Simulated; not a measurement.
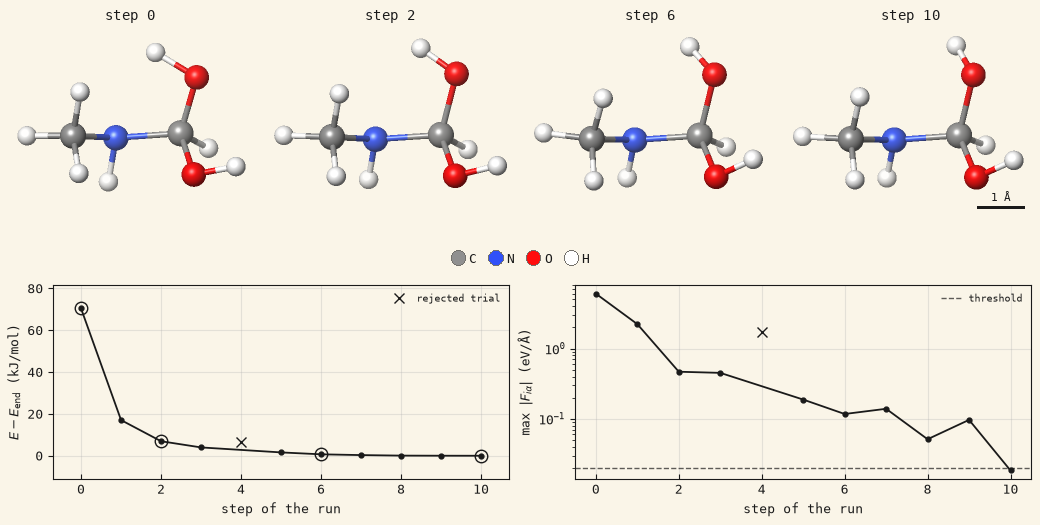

Frames of a relaxation of C$_{2}$H$_{7}$NO$_{2}$, marked on the history of the run. Style: ball-and-stick. Shown face on.

The run was meant to prepare an end point of a later path (hydrogen shift) calculation, from a guessed geometry; whether the relaxed structure still is that end point isn't judged here.

The calculation used RKS BLYP-D4/def2-SVP.

Input
```yaml
crystal:
  periodic: [false, false, false]
  atoms:
    - { symbol: C, position_ang: [-0.4901, -0.2626, 1.3208] }
    - { symbol: "N", position_ang: [0.1677, -0.8792, 0.2133] }
    - { symbol: C, position_ang: [0.3972, -0.0085, -0.9196] }
    - { symbol: O, position_ang: [-0.6867, 0.2401, -1.5982] }
    - { symbol: O, position_ang: [0.9689, 1.2027, -0.5021] }
    - { symbol: H, position_ang: [0.0539, 0.6004, 1.7592] }
    - { symbol: H, position_ang: [-1.478, 0.1889, 0.9958] }
    - { symbol: H, position_ang: [-0.7008, -0.9371, 2.0872] }
    - { symbol: H, position_ang: [1.0891, -1.1288, 0.6179] }
    - { symbol: H, position_ang: [1.1347, -0.491, -1.5692] }
    - { symbol: H, position_ang: [-1.4063, -0.3164, -1.0837] }
    - { symbol: H, position_ang: [1.0274, 1.7363, -1.2875] }
basis:
  gaussian: { orbitals: def2-SVP }
hamiltonian:
  xc: blyp
  dispersion: d4
relax:
  f_tol: 0.02
  max_steps: 50
```

Command:
```bash
dft run input.yaml --threads 2 --pin off --max-ram 3072MiB --backend cpu --events-out ev --progress --plain --runs-dir out
```

### Describe the path.

Over 9 accepted moves (10 points after the start) the energy falls by 70.4 kJ/mol. Largest force component: 6 eV/Å at the start, 0.018 eV/Å at the end. The line search rejected the trial step at point 4 of the run, counted from 0. H11 moves most after the best rigid fit: 0.60 Å. By element the largest moves are H 0.60 Å, O 0.17 Å, C 0.13 Å, N 0.08 Å. Near-neighbour distances that change, for instance: C3–O4 1.303 → 1.424 Å, O4–H11 1.045 → 0.978 Å, C1–H8 1.042 → 1.108 Å, C1–N2 1.428 → 1.472 Å. Among the angles between lasting bonds that change: C1–N2–H9 102.2° → 111.6°, H6–C1–H7 103.3° → 107.5°, C3–O4–H11 102.4° → 106.2°. Among other motions, groups turn about C3–O4 by about 50°. Cost: 24 s on 2 threads of Arm Neoverse V1, on a shared host, peak memory 0.14 GiB. From step 0 to 2: H11 moves most (0.17 Å), energy −63.5 kJ/mol. From step 2 to 6: H11 moves most (0.31 Å), energy −6.25 kJ/mol. From step 6 to 10: H11 moves most (0.14 Å), energy −0.69 kJ/mol.

| step | E − E(0), kJ/mol | largest force component, eV/Å | note |
| --- | --- | --- | --- |
| 0 | 0.00 | 6.0420 |  |
| 1 | -53.39 | 2.2258 |  |
| 2 | -63.51 | 0.4679 |  |
| 3 | -66.46 | 0.4508 |  |
| 4 | -63.81 | 1.7094 | rejected |
| 5 | -68.85 | 0.1879 |  |
| 6 | -69.76 | 0.1171 |  |
| 7 | -70.13 | 0.1389 |  |
| 8 | -70.38 | 0.0512 |  |
| 9 | -70.43 | 0.0965 |  |
| 10 | -70.45 | 0.0184 |  |
